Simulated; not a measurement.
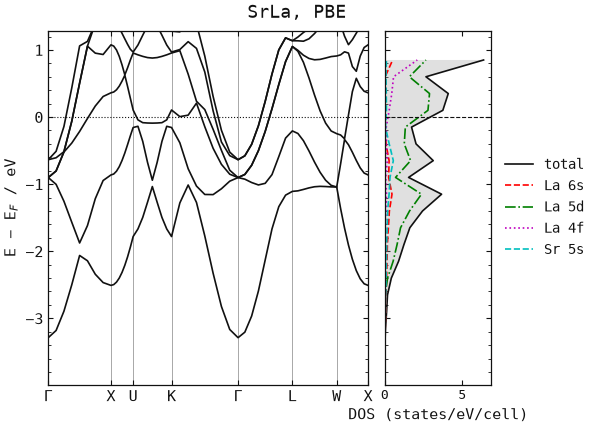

Band structure and density of states. Energies are counted from the Fermi level. The path runs straight from each named point to the next. The partial curves are projected on Löwdin-orthogonalised atomic shells.

Which Bravais lattice do the labels of the path belong to?

Answer. A face-centred cubic lattice: the path Γ–X–U–K–Γ–L–W–X runs through the special points of its Brillouin zone.

System: SrLa, space group Fm-3m (No. 225), 2 atoms in the cell, a structure borrowed from another compound.

Computed with an electronic-structure code: DFT with PBE, PAW plane waves, no spin polarisation, 9×9×9 k mesh, 420 eV cutoff.

Is there a gap at the Fermi level?

Answer. A metal: 4 bands cross the Fermi level along this path.

What carries the states at the Fermi level?

Answer. By projected weight, the states within 0.3 eV of the Fermi level are La 5d (90 %).

What is the density of states at the Fermi level?

Answer. The density of states at the Fermi level isn't well fixed here: it changes fast, and within 0.3 eV it runs from 1.7 to 4 per eV and cell.

The structure was built from a prototype or by substitution, so it need not be a known phase. The cell is at 10 GPa in this functional. The run has no spin polarisation, and a density of states this high at the Fermi level may favour a magnetic state.

Timing: the run behind this (2 atoms in its input) took 16 s (wall time) on one thread (processor not recorded). The program was a development build.
